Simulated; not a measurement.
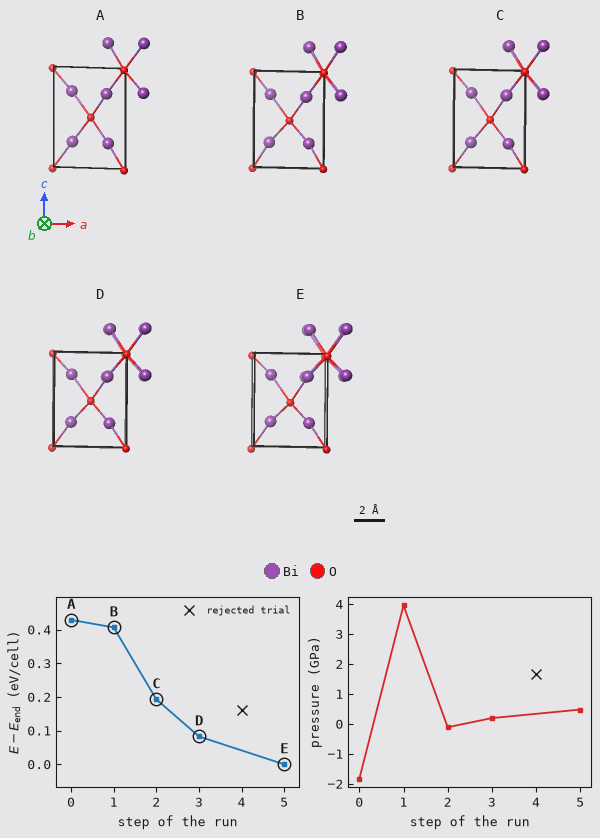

Frames of a relaxation of solid Bi2O (a generated structure, set up in P1) (coarse preliminary run), marked on the history of the run. The picture is a ball-and-stick view of the cell of the calculation, seen along the b axis.

Method: DFT PBE, scalar-relativistic, plane waves, PAW.

The input:
```yaml
crystal:
  lattice:
    - [-2.5240453085, 2.4158655543, 3.3406065484]
    - [2.5214571058, -2.460380622, 3.3710865262]
    - [4.8738930597, 4.7046368217, -0.0342431193]
  atoms:
    - { symbol: Bi, position: [0.2592586008, 0.7533850639, 0.2578474853] }
    - { symbol: Bi, position: [0.7349147464, 0.2591904305, 0.7438986653] }
    - { symbol: Bi, position: [0.7577614696, 0.264537453, 0.2500210548] }
    - { symbol: Bi, position: [0.2513439147, 0.7291928738, 0.7612514049] }
    - { symbol: O, position: [0.5155840456, 0.4951052908, 0.5028286372] }
    - { symbol: O, position: [-0.0188627771, -0.001411112, -0.0158472475] }
basis:
  ecutwfc: 420
kpoints:
  mp_grid: { grid: [6, 6, 4] }
hamiltonian:
  xc: pbe
scf:
  occupations: { method: gaussian, width: 0.2 }
  lower_state_search: "off"
output:
  forces: true
  stress: true
  eigenvalues: true
relax:
  adjacent_minimum: "off"
  f_tol: 0.025
  max_steps: 60
  cell: { stress_tol: 0.25 }
```

Launched with:
```bash
dft run input.yaml --threads 1 --pin off --max-ram 2560MiB --backend cpu --events-out ev --progress --plain --runs-dir out
```

> Describe the path.

The run was cut off at its time limit before the relaxation converged, so the last structure is only a point on the way. The largest move relative to the cell is that of O5, 0.20 Å roughly along [−1 1 −3]. Largest moves by element: O 0.20 Å, Bi 0.13 Å. Cell: a 4.834 → 4.941 Å (+2.2 %), b 4.876 → 4.966 Å (+1.9 %), c 6.774 → 6.296 Å (−7.1 %), α 89.0° → 89.8°, β 91.8° → 90.5°, γ 92.5° → 96.2°. Volume −3.6 %. Near-neighbour distances that change, for instance: Bi2–O5 2.246 → 2.477 Å, Bi4–O6 2.462 → 2.298 Å, Bi4–O5 2.519 → 2.612 Å, Bi3–O5 2.425 → 2.334 Å. Among the angles between lasting bonds that change: Bi1–O5–Bi3 91.6° → 111.0°, Bi2–O6–Bi4 98.8° → 110.9°, O5–Bi1–O6 176.2° → 165.9°. The space group stays P1 (No. 1). The energy falls by 0.429 eV per cell of the calculation in 4 accepted moves (5 points after the start). The largest force component goes from 0.98 to 0.25 eV/Å. Pressure: −1.83 GPa at the start and 0.48 GPa at the end. The line search rejected the trial step at point 4 of the run, counted from 0. From step 0 to 1: Bi atoms move most (0.19 Å), volume −8.3 %, energy −22.6 meV per cell of the calculation. From step 1 to 2: Bi3 moves most (0.12 Å), volume +5.0 %, energy −0.214 eV per cell of the calculation. From step 2 to 3: O5 moves most (0.04 Å), volume +0.6 %, energy −0.110 eV per cell of the calculation. From step 3 to 5: O5 moves most (0.08 Å), volume −0.5 %, energy −82.9 meV per cell of the calculation.

```tsv
step	E − E(0), meV/atom	largest force component, eV/Å	pressure, GPa	volume, Å³/atom	note
0	0.00	0.9770	-1.83	26.568	
1	-3.76	0.7719	3.96	24.353	
2	-39.37	0.3233	-0.11	25.578	
3	-57.73	0.2731	0.20	25.722	
4	-44.50	0.2412	1.66	25.285	rejected
5	-71.55	0.2513	0.48	25.600
```

The PBE cell relaxation behind this (6 atoms in its input) was stopped at its time limit after 4.8 min of wall time on one thread of Intel Xeon at 2.7 GHz, with a peak memory of 0.66 GiB. The host was shared with other jobs. The program was a development build.
